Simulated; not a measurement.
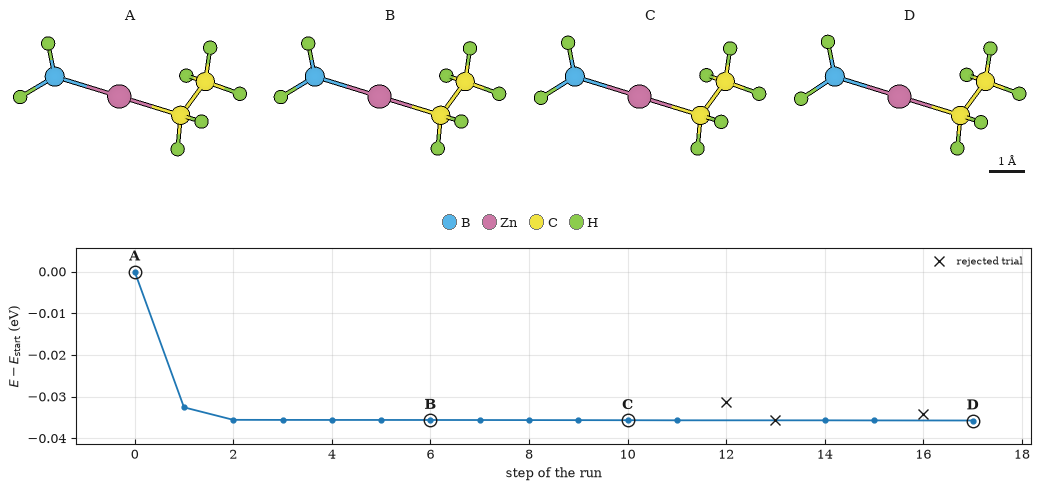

Frames of a relaxation of C2H7BZn, marked on the history of the run. Style: ball-and-stick. Shown at a tilt.

The start comes from PBE-D4/def2-SVP.

Theory: RKS PBE0-D4/def2-TZVP.

Input file:
```yaml
crystal:
  periodic: [false, false, false]
  atoms:
    - {symbol: B, position_ang: [-0.512909, 2.975234, -0.234488]}
    - {symbol: Zn, position_ang: [0.074707, 1.027170, 0.163617]}
    - {symbol: C, position_ang: [0.635614, -0.823850, 0.541799]}
    - {symbol: C, position_ang: [-0.092817, -1.909552, -0.265366]}
    - {symbol: H, position_ang: [-0.328446, 3.513397, -1.316035]}
    - {symbol: H, position_ang: [-1.071001, 3.680562, 0.592858]}
    - {symbol: H, position_ang: [1.733950, -0.890494, 0.367386]}
    - {symbol: H, position_ang: [0.505768, -1.006019, 1.633073]}
    - {symbol: H, position_ang: [-1.188613, -1.905199, -0.082726]}
    - {symbol: H, position_ang: [0.045459, -1.783449, -1.360617]}
    - {symbol: H, position_ang: [0.263787, -2.934799, -0.018901]}
basis:
  gaussian: {orbitals: def2-TZVP}
hamiltonian: {xc: pbe0, dispersion: d4}
relax: {f_tol: 0.005, max_steps: 150}
```

Launched with:
```bash
dft run in.yaml --threads 4 --pin off --events-out ev --progress --plain --max-ram 10444MiB
```

**What happens along the run?**

The largest moves after the best rigid fit, 0.12 Å, are those of H5 and H6. Largest moves by element: H 0.12 Å, C 0.02 Å, Zn 0.01 Å. B stays in place. Some distances before and after: B1–H5 1.222 → 1.201 Å, C4–H10 1.111 → 1.094 Å, C3–H7 1.114 → 1.097 Å, C3–C4 1.537 → 1.529 Å. The energy falls by 0.036 eV in 14 accepted moves (17 points after the start). The largest force component goes from 0.54 to 0.0015 eV/Å. The line search rejected the trial steps at points 12, 13, 16 of the run, counted from 0. The forces were under the threshold at step 4 (counted from 0), but the run went on from there. The run took 50 s on 4 threads of Arm Neoverse V2 (shared host). From step 0 to 6: H5 moves most (0.03 Å), energy −0.036 eV. From step 6 to 10: H atoms move most (0.04 Å), energy 0.000 eV. From step 10 to 17: H6 moves most (0.06 Å), energy 0.000 eV.

```
step  E − E(0), eV  largest force component, eV/Å      note
   0        0.0000                         0.5418          
   1       -0.0326                         0.1682          
   2       -0.0356                         0.0116          
   3       -0.0356                         0.0052          
   4       -0.0356                         0.0015          
   5       -0.0356                         0.0081          
   6       -0.0356                         0.0106          
   7       -0.0356                         0.0096          
   8       -0.0356                         0.0227          
   9       -0.0356                         0.0160          
  10       -0.0357                         0.0080          
  11       -0.0357                         0.0076          
  12       -0.0314                         0.2854  rejected
  13       -0.0357                         0.0069  rejected
  14       -0.0357                         0.0036          
  15       -0.0357                         0.0017          
  16       -0.0341                         0.1758  rejected
  17       -0.0357                         0.0015
```
